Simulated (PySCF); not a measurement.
Geometry relaxation of H2F2

- system: H2F2
- method: PBE0-D3(BJ)/def2-TZVPD geometry optimisation, gas phase (PySCF 2.14.0)

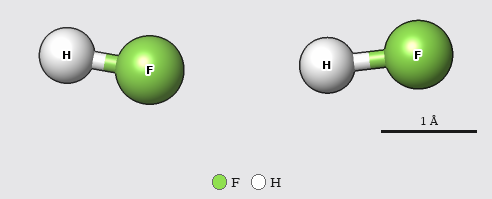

Fig. 1: The starting structure (ball-and-stick view, seen on its broad side). Bond lengths as drawn: F–H 0.89 to 0.97 Å.

Input:
```
{"job": {"xc": "PBE0", "basis": "def2-TZVPD", "d3": "d3bj", "grid": 3, "kind": "geom", "shake": 0.01}, "charge": 0, "multiplicity": 1, "parts": [{"atoms": "0-1", "charge": 0, "multiplicity": 1}, {"atoms": "2-3", "charge": 0, "multiplicity": 1}]}
F      0.489064    -0.076953     0.159586
H     -0.442847     0.019150    -0.072062
F     -2.201088     0.223077    -0.689275
H     -2.953477     0.372315    -1.131699
```

The first line tells a small driver script what to run in PySCF; the rest is the geometry in Å.

Machine: 1 CPU thread, shared host.

Command:
```bash
OMP_NUM_THREADS=1 python <driver script> task.json out
```

Output:
```
step   0  E = -200.79244558  max force = 0.041337
step   1  E = -200.79558691  max force = 0.012558
step   2  E = -200.79623246  max force = 0.002053
step   3  E = -200.79670331  max force = 0.008820
step   4  E = -200.79690034  max force = 0.004259
step   5  E = -200.79728667  max force = 0.007190
step   6  E = -200.79741570  max force = 0.005201
step   7  E = -200.79756269  max force = 0.001862
step   8  E = -200.79756820  max force = 0.000759
step   9  E = -200.79757017  max force = 0.000096
optimisation converged
```

Trajectory as extended XYZ (Å, eV, eV/Å), 10 frames, from step=0 to step=9:
```
4
Properties=species:S:1:pos:R:3:forces:R:3 step=0 energy=-5463.84075
F     0.4891   -0.0770    0.1596   -1.9816   0.2016  -0.4717
H    -0.4429    0.0192   -0.0721    1.9924  -0.1947   0.4463
F    -2.2011    0.2231   -0.6893    2.1148  -0.4435   1.3177
H    -2.9535    0.3723   -1.1317   -2.1256   0.4366  -1.2923
4
Properties=species:S:1:pos:R:3:forces:R:3 step=1 energy=-5463.92623
F     0.4540    0.0679    0.1710    0.6458   0.0666   0.1945
H    -0.4058   -0.1066   -0.0843   -0.6394  -0.0172  -0.2164
F    -2.2405    0.1128   -0.6542    0.1814  -0.1999   0.2239
H    -2.9160    0.4634   -1.1660   -0.1878   0.1505  -0.2021
4
Properties=species:S:1:pos:R:3:forces:R:3 step=2 energy=-5463.94379
F     0.4649    0.0435    0.1752   -0.0762  -0.0460  -0.0295
H    -0.4142   -0.0618   -0.0975    0.0438   0.0895  -0.0011
F    -2.2667    0.0770   -0.6334    0.0198  -0.1056   0.0906
H    -2.8924    0.4789   -1.1777    0.0126   0.0620  -0.0600
4
Properties=species:S:1:pos:R:3:forces:R:3 step=3 energy=-5463.95661
F     0.4572   -0.0066    0.1692   -0.4535   0.0492  -0.1768
H    -0.4290    0.0369   -0.1217    0.3533  -0.0508   0.1534
F    -2.3291   -0.0054   -0.5896   -0.0517   0.1149  -0.1212
H    -2.8074    0.5127   -1.1914    0.1519  -0.1133   0.1446
4
Properties=species:S:1:pos:R:3:forces:R:3 step=4 energy=-5463.96197
F     0.4439    0.0027    0.1561   -0.2190   0.0268  -0.0886
H    -0.4451    0.0264   -0.1149    0.1374  -0.0218   0.0637
F    -2.3123   -0.0028   -0.5878   -0.0246   0.0463  -0.0508
H    -2.7949    0.5114   -1.1869    0.1063  -0.0513   0.0757
4
Properties=species:S:1:pos:R:3:forces:R:3 step=5 energy=-5463.97248
F     0.3763    0.0243    0.0947    0.3697   0.0293   0.0760
H    -0.5239    0.0252   -0.1016   -0.3693  -0.0305  -0.0861
F    -2.2803   -0.0361   -0.5570    0.0182  -0.0859   0.0949
H    -2.6804    0.5243   -1.1696   -0.0187   0.0870  -0.0848
4
Properties=species:S:1:pos:R:3:forces:R:3 step=6 energy=-5463.97599
F     0.3593    0.0411    0.0759    0.2675   0.0361   0.0478
H    -0.5471    0.0141   -0.1000   -0.2567  -0.0422  -0.0504
F    -2.2880   -0.0515   -0.5431    0.0132  -0.0777   0.0870
H    -2.6325    0.5339   -1.1663   -0.0240   0.0837  -0.0844
4
Properties=species:S:1:pos:R:3:forces:R:3 step=7 energy=-5463.97999
F     0.3322    0.0930    0.0401   -0.0891  -0.0101  -0.0188
H    -0.5798   -0.0369   -0.0913    0.0958   0.0086   0.0238
F    -2.3167   -0.0717   -0.5205   -0.0003  -0.0119   0.0085
H    -2.5440    0.5533   -1.1618   -0.0064   0.0134  -0.0135
4
Properties=species:S:1:pos:R:3:forces:R:3 step=8 energy=-5463.98014
F     0.3326    0.0949    0.0375   -0.0343  -0.0038  -0.0079
H    -0.5786   -0.0395   -0.0872    0.0390   0.0035   0.0106
F    -2.3186   -0.0722   -0.5214   -0.0044  -0.0003  -0.0023
H    -2.5437    0.5544   -1.1624   -0.0003   0.0007  -0.0003
4
Properties=species:S:1:pos:R:3:forces:R:3 step=9 energy=-5463.98019
F     0.3332    0.0977    0.0338    0.0034   0.0009  -0.0004
H    -0.5774   -0.0425   -0.0823   -0.0037  -0.0011   0.0007
F    -2.3230   -0.0736   -0.5222   -0.0007   0.0049  -0.0050
H    -2.5411    0.5560   -1.1628    0.0010  -0.0047   0.0047
```

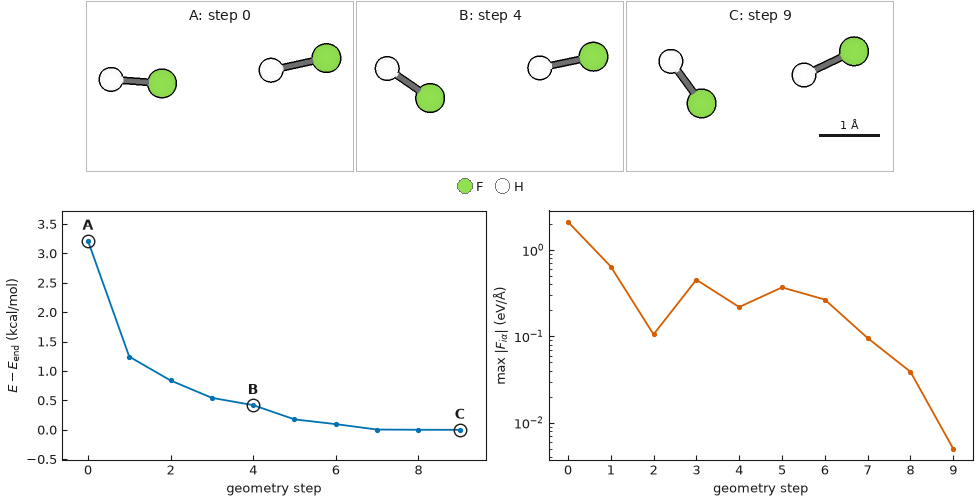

Fig. 2: Frames of the relaxation (ball-and-stick view, seen at a tilt) above the curves, on which the letters mark them (steps are counted from 0).

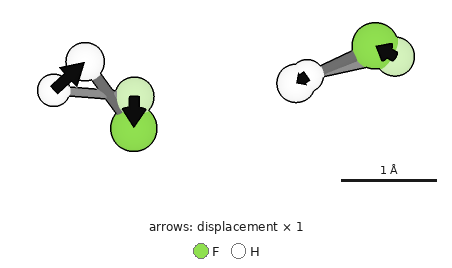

Fig. 3: Start (faint) and end (solid) with the displacements as black arrows, at true length (ball-and-stick view, seen at a tilt). The two geometries are laid on each other by the best rigid fit. The energy falls by 3.22 kcal/mol in 9 geometry steps. Largest force component: 2.1 eV/Å at the start, 0.005 eV/Å at the end. The atom that moves furthest after the best rigid fit is H4 (0.45 Å). By element the largest moves are H 0.45 Å, F 0.34 Å. Among the contacts that change: F3–H4 0.885 → 0.924 Å, F1–H2 0.965 → 0.929 Å. (Atoms are counted from 1 in the order of the input.)

Key numbers:

| quantity | value |
| --- | --- |
| outcome | converged |
| total energy | −200.797570 hartree |
| dipole moment | 3.31 D |
| point group | Cs |
| wall time | 25 s |
| peak memory | 0.39 GiB |

Hardware used: one thread of Arm Neoverse N1. The machine was shared with other jobs.
